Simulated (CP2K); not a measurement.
# A workflow on BHF (SMILES [BH]F), part 2 of 2

CP2K 2026.2.

### Step 3. Vibrational wavenumbers at GFN2-xTB (run 2)

File molecule.inp:

```
&FORCE_EVAL
 METHOD QUICKSTEP
 &DFT
  MULTIPLICITY 2
  LSD T
  &QS
   METHOD XTB
   EPS_DEFAULT 1.0E-10
   &XTB
    GFN_TYPE TBLITE
    &TBLITE
     METHOD GFN2
    &END TBLITE
    CHECK_ATOMIC_CHARGES F
   &END XTB
  &END QS
  # isolated system
  &POISSON
   PERIODIC NONE
   POISSON_SOLVER ANALYTIC
  &END POISSON
  &SCF
   SCF_GUESS ATOMIC
   EPS_SCF 1.0E-08
   MAX_SCF 150
   ADDED_MOS 2
   &DIAGONALIZATION
    ALGORITHM STANDARD
   &END DIAGONALIZATION
   &MIXING
    METHOD DIRECT_P_MIXING
    ALPHA 0.4
   &END MIXING
   &SMEAR ON
    METHOD FERMI_DIRAC
    ELECTRONIC_TEMPERATURE [K] 300
   &END SMEAR
  &END SCF
  # extra output
  &PRINT
   &MOMENTS
    PERIODIC F
    REFERENCE COM
    MAX_MOMENT 1
   &END MOMENTS
   &MULLIKEN OFF
   &END MULLIKEN
   &HIRSHFELD OFF
   &END HIRSHFELD
  &END PRINT
 &END DFT
 &SUBSYS
  &CELL
   ABC 17 17.8 16.7
   PERIODIC NONE
  &END CELL
  &COORD
   B      8.011148     9.157999     8.096764
   F      8.982212     9.815591     8.680119
   H      8.113319     7.990979     8.025658
  &END COORD
  &TOPOLOGY
   &CENTER_COORDINATES
   &END CENTER_COORDINATES
  &END TOPOLOGY
 &END SUBSYS
&END FORCE_EVAL

# normal modes by finite differences
&VIBRATIONAL_ANALYSIS
 DX 0.01
 INTENSITIES T
 NPROC_REP 1
 # extra output
 &PRINT
  &PROGRAM_RUN_INFO ON
  &END PROGRAM_RUN_INFO
 &END PRINT
&END VIBRATIONAL_ANALYSIS

&GLOBAL
 PROJECT_NAME molecule
 RUN_TYPE VIBRATIONAL_ANALYSIS
 PRINT_LEVEL LOW
&END GLOBAL
```

On the command line:

```sh
$ OMP_NUM_THREADS=1 cp2k.psmp molecule.inp > molecule.out
```

The program printed:

```text
CP2K| version string:                                       CP2K version 2026.2
 CP2K| Input file name                                              molecule.inp

 GLOBAL| Basis set file name                                           BASIS_SET
 GLOBAL| Potential file name                                           POTENTIAL
 GLOBAL| Coordinate file name                                      __STD_INPUT__
 GLOBAL| Method name                                                        CP2K
 GLOBAL| Project name                                                   molecule
 GLOBAL| Run type                                           VIBRATIONAL_ANALYSIS
 GLOBAL| FFT library                                                       FFTW3
 GLOBAL| Diagonalization library                                       ScaLAPACK
 GLOBAL| Global print level                                                  LOW
 GLOBAL| Total number of message passing processes                             1
 GLOBAL| Number of threads for this process                                    1
 GLOBAL| CPU model name                          AMD EPYC 9R45 96-Core Processor

 GENERATE|  Preliminary Number of Bonds generated:                             0
 GENERATE|  Achieved consistency in connectivity generation.

                  #####   #####        #     #   #     #       #
                 #     # #     #      #    ##### #     #   # #####  ####
                 #     # #           #       #   ###   #       #   #    #
                 #     #  #####     #        #   #  #  #   #   #   ######
                 #   # #       #   #         #   #   # #   #   #   #
                 #    #  #     #  #          #   #  #  # # #   #    #   #
                  #### #  #####  #           #   ###   ##  #   #     ###

                                   GFN2-xTB
                                 Version 0.0

 TOTAL NUMBERS AND MAXIMUM NUMBERS

  Total number of            - Atomic kinds:                                   3
                             - Atoms:                                          3
                             - Shell sets:                                     5
                             - Shells:                                         5
                             - Primitive Cartesian functions:                 19
                             - Cartesian basis functions:                      9
                             - Spherical basis functions:                      9

  Maximum angular momentum of the orbital basis functions:                     1

 SCF PARAMETERS         Density guess:                                    ATOMIC
                        --------------------------------------------------------
                        max_scf:                                             150
                        max_scf_history:                                       0
                        max_diis:                                              4
                        --------------------------------------------------------
                        eps_scf:                                        1.00E-08
                        eps_scf_history:                                0.00E+00
                        eps_diis:                                       1.00E-01
                        eps_eigval:                                     1.00E-05
                        --------------------------------------------------------
                        level_shift [a.u.]:                             0.000000
                        added MOs                                         3    2
                        --------------------------------------------------------
                        Mixing method:                           DIRECT_P_MIXING
                        --------------------------------------------------------
                        Smear method:                                FERMI_DIRAC
                        Electronic temperature [K]:                        300.0
                        Electronic temperature [a.u.]:                  9.50E-04
                        Accuracy threshold:                             1.00E-10
                        --------------------------------------------------------
                        No outer SCF

 *******************************************************************************
 *******************************************************************************
 **                                                                           **
 **  #  #   #    #                  #     #                      ##           **
 **  #  #        ###   # ##   ###  ####         ##   # #    ###   #           **
 **  #  #   #    #  #  ##    #  #   #     #    #  #  ## #  #  #   #           **
 **   ##    #    #  #  #     # ##   #     #    #  #  #  #  # ##   #           **
 **   ##    #    ###   #      # #    ##   #     ##   #  #   # #  ###          **
 **                                                                           **
 **   ##               ##                 #                                   **
 **  #  #  # #    ###   #    #  #   ###         ###                           **
 **  #  #  ## #  #  #   #    #  #  ##     #    ##                             **
 **                           ##                                              **
 **                                       2008 - 2015                         **
 *******************************************************************************
 *******************************************************************************

  (   0 :    0,   0)

[... 2 lines left out ...]
 VIB|                                     Total energy:          -6.426271687884
[... 4 lines left out ...]
  Dipole moment [Debye]
[... 2 lines left out ...]
 VIB|                                     Total energy:          -6.426270496677
[... 4 lines left out ...]
  Dipole moment [Debye]
[... 2 lines left out ...]
 VIB|                                     Total energy:          -6.426281382782
[... 4 lines left out ...]
  Dipole moment [Debye]
[... 2 lines left out ...]
 VIB|                                     Total energy:          -6.426274339544
[... 4 lines left out ...]
  Dipole moment [Debye]
[... 2 lines left out ...]
 VIB|                                     Total energy:          -6.426279861484
[... 4 lines left out ...]
  Dipole moment [Debye]
[... 2 lines left out ...]
 VIB|                                     Total energy:          -6.426282005830
[... 4 lines left out ...]
  Dipole moment [Debye]
[... 2 lines left out ...]
 VIB|                                     Total energy:          -6.426285154387
[... 4 lines left out ...]
  Dipole moment [Debye]
[... 2 lines left out ...]
 VIB|                                     Total energy:          -6.426274056276
[... 4 lines left out ...]
  Dipole moment [Debye]
[... 2 lines left out ...]
 VIB|                                     Total energy:          -6.426285840456
[... 4 lines left out ...]
  Dipole moment [Debye]
[... 2 lines left out ...]
 VIB|                                     Total energy:          -6.426272383487
[... 4 lines left out ...]
  Dipole moment [Debye]
[... 2 lines left out ...]
 VIB|                                     Total energy:          -6.426269795686
[... 4 lines left out ...]
  Dipole moment [Debye]
[... 2 lines left out ...]
 VIB|                                     Total energy:          -6.426281584039
[... 4 lines left out ...]
  Dipole moment [Debye]
[... 2 lines left out ...]
 VIB|                                     Total energy:          -6.426273673597
[... 4 lines left out ...]
  Dipole moment [Debye]
[... 2 lines left out ...]
 VIB|                                     Total energy:          -6.426279463389
[... 4 lines left out ...]
  Dipole moment [Debye]
[... 2 lines left out ...]
 VIB|                                     Total energy:          -6.426281724960
[... 2 lines left out ...]
 VIB|      F                       0.001495264      0.000996147      0.000888361
 VIB|      H                       0.000027148     -0.000153964     -0.000002232
  Dipole moment [Debye]
    X=   -0.00194130 Y=   -0.00256337 Z=   -0.00436007     Total=     0.00541754
 VIB| REPLICA Nr.    1- Energy and Forces for particle:    3  coordinate: X - DX
 VIB|                                     Total energy:          -6.426285136152
 VIB|    ATOM                            X                Y                Z
 VIB|      B                      -0.000330223      0.000332934     -0.000139994
 VIB|      F                       0.000110882     -0.000172510      0.000040638
 VIB|      H                       0.000219341     -0.000160424      0.000099356
  Dipole moment [Debye]
    X=   -0.00534574 Y=    0.00092780 Z=   -0.00022192     Total=     0.00543020
 VIB| REPLICA Nr.    1- Energy and Forces for particle:    3  coordinate: Y - DY
 VIB|                                     Total energy:          -6.426275145959
 VIB|    ATOM                            X                Y                Z
 VIB|      B                       0.000267778     -0.002051640     -0.000077423
 VIB|      F                      -0.000148750     -0.000193232     -0.000099231
 VIB|      H                      -0.000119027      0.002244872      0.000176654
  Dipole moment [Debye]
    X=   -0.00283044 Y=   -0.01501925 Z=   -0.00259686     Total=     0.01550268
 VIB| REPLICA Nr.    1- Energy and Forces for particle:    3  coordinate: Z - DZ
 VIB|                                     Total energy:          -6.426285906712
 VIB|    ATOM                            X                Y                Z
 VIB|      B                      -0.000154783     -0.000043349     -0.000086133
 VIB|      F                       0.000051334     -0.000105192      0.000015240
 VIB|      H                       0.000103450      0.000148540      0.000070893
  Dipole moment [Debye]
    X=   -0.00062469 Y=   -0.00061188 Z=   -0.00513286     Total=     0.00520681
 VIB|
  Minimum Structure - Energy and Forces:
 VIB|                                     Total energy:          -6.426286242389
 VIB|    ATOM                            X                Y                Z
 VIB|      B                      -0.000025214      0.000021285     -0.000011036
 VIB|      F                       0.000023802      0.000018619      0.000014567
 VIB|      H                       0.000001412     -0.000039904     -0.000003531

 VIB| Hessian (before multiplying by 1E6/(sqrt(mass_i)*sqrt(mass_j)))

                   1             2             3             4             5
     1 B    2.841417E-01  1.081726E-01  1.616695E-01 -2.534620E-01 -1.378750E-01
     2 B    1.082052E-01  3.219475E-01  9.163456E-02 -1.397975E-01 -1.103460E-01
     3 B    1.616988E-01  9.164216E-02  9.517661E-02 -1.488702E-01 -8.464847E-02
[... 5 lines of this table left out ...]
     9 H   -1.303102E-02 -5.990587E-03 -7.508812E-03  2.764515E-03 -1.240094E-02

                   6             7             8             9
     1 B   -1.486415E-01 -3.068090E-02  2.970178E-02 -1.302994E-02
     2 B   -8.564983E-02  3.159290E-02 -2.116014E-01 -5.984463E-03
     3 B   -8.766828E-02 -1.282653E-02 -6.994139E-03 -7.509140E-03
[... 5 lines of this table left out ...]
     9 H    1.319165E-04  1.026611E-02  1.839118E-02  7.377072E-03

 VIB| Hessian in cartesian coordinates (mass weighted)

                   1             2             3             4             5
     1 B    1.441813E+01  5.488974E+00  8.203553E+00 -9.702000E+00 -5.277571E+00
     2 B    5.490632E+00  1.633650E+01  4.649790E+00 -5.351157E+00 -4.223815E+00
     3 B    8.205042E+00  4.650176E+00  4.829523E+00 -5.698443E+00 -3.240168E+00
[... 5 lines of this table left out ...]
     9 H   -2.165549E+00 -9.955406E-01 -1.247846E+00  3.465636E-01 -1.554600E+00

                   6             7             8             9
     1 B   -5.689688E+00 -5.098679E+00  4.935966E+00 -2.165370E+00
     2 B   -3.278498E+00  5.250240E+00 -3.516481E+01 -9.945229E-01
     3 B   -3.355760E+00 -2.131565E+00 -1.162315E+00 -1.247900E+00
[... 5 lines of this table left out ...]
     9 H    1.653725E-02  5.587416E+00  1.000955E+01  4.015034E+00

 VIB| Cartesian Low frequencies ---
 VIB| -9.1990600E-03 -1.8323886E-03 -1.4388347E-03 -4.5990968E-04  1.9232875E-04
 VIB|  7.3473423E-04  1.7937017E+01  3.5431451E+01  1.3831085E+02

 VIB| Eigenvectors before removal of rotations and translations

                   1             2             3             4             5
     1 B   -1.358389E-01 -1.346386E-01 -1.191849E-02  5.100936E-01 -3.110560E-02
     2 B    2.212477E-02  4.531564E-01  2.992629E-01  2.463997E-01 -4.234725E-01
     3 B    2.670617E-01  4.015480E-01 -5.602512E-01 -3.221375E-02  5.157289E-01
[... 5 lines of this table left out ...]
     9 H   -8.420064E-01  6.858415E-02 -2.640299E-01  4.860678E-02  1.533702E-01

                   6             7             8             9
     1 B   -5.355360E-01 -1.460741E-01  6.270864E-01  2.722821E-02
     2 B    4.205089E-01  3.177447E-01  3.315115E-01 -2.772551E-01
     3 B    2.235266E-01 -4.310068E-02  3.667217E-01 -1.533518E-02
[... 5 lines of this table left out ...]
     9 H    5.816783E-02  4.228725E-01 -5.950219E-02  7.056434E-02

 VIB| Frequencies after removal of the rotations and translations

 VIB| Internal  Low frequencies ---
 VIB|  1.7937017E+01  3.5431451E+01  1.3831085E+02
 VIB| No Raman intensities available. Check input

 VIB|                        NORMAL MODES - CARTESIAN DISPLACEMENTS
 VIB|
 VIB|                         1                    2                    3
 VIB|Frequency (cm^-1)  9.2952150327E+02    1.3064078911E+03    2.5811453142E+03
 VIB|IR int (KM/Mole)   9.6733970912E+00    1.0125530300E+02    9.2393287492E+01
 VIB|Red.Masses (a.u.)  1.2405842948E+00    9.8352452270E+00    1.0847021382E+00
 VIB|Frc consts (a.u.)  4.0563610688E-02    6.3523472072E-01    2.7348080632E-01
  ATOM  EL               X     Y     Z       X     Y     Z       X     Y     Z
     1  B              -0.05  0.11 -0.01    0.60  0.32  0.35   -0.01  0.09  0.00
     2  F              -0.02 -0.07 -0.02   -0.32 -0.19 -0.19    0.00  0.00  0.00
     3  H               0.86  0.12  0.47   -0.40  0.23 -0.19    0.06 -0.99 -0.07

 MEMORY| Estimated peak process memory [MiB]                                 197

 -------------------------------------------------------------------------------
 -                                                                             -
 -                                T I M I N G                                  -
 -                                                                             -
 -------------------------------------------------------------------------------
 SUBROUTINE                       CALLS  ASD         SELF TIME        TOTAL TIME
                                MAXIMUM       AVERAGE  MAXIMUM  AVERAGE  MAXIMUM
 CP2K                                 1  1.0    0.003    0.003    0.481    0.481
 vb_anal                              1  2.0    0.460    0.460    0.474    0.474
 -------------------------------------------------------------------------------

 -------------------------------------------------------------------------------
```

Run time: 1.3 s. Hardware: 1 thread of AMD EPYC 9R45 (Zen 5), shared host; peak memory 0.2 GiB.

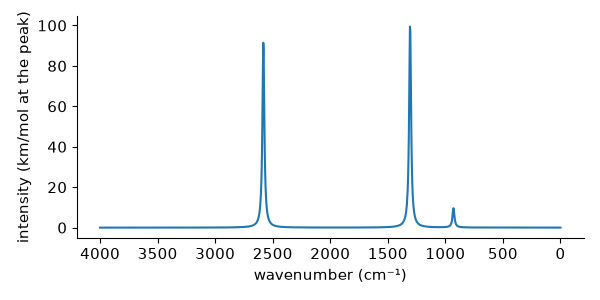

Harmonic infrared spectrum, unscaled, lines broadened by 10 cm⁻¹.

### Step 4. Results

What follows sums up all 2 parts.

| quantity | value |
| --- | --- |
| run 1, GFN2-xTB: total energy at the end | -6.42629 Eh |
| run 1, GFN2-xTB: dipole moment (from atomic charges alone) | 1.27 D |
| run 2, GFN2-xTB: lowest harmonic wavenumber | 930 cm⁻¹ |
| run 2, GFN2-xTB: highest harmonic wavenumber | 2581 cm⁻¹ |
| run 2, GFN2-xTB: zero-point energy | 28.8 kJ/mol |

What this shows: The dipole (run 1, GFN2-xTB) comes from point charges on the atoms alone, without atomic dipoles, so it is partial. The optimisation (run 1, GFN2-xTB) took 7 steps and changed the energy by -0.008 eV. All 3 modes (run 2, GFN2-xTB) are real, so the shape is a minimum at this level.
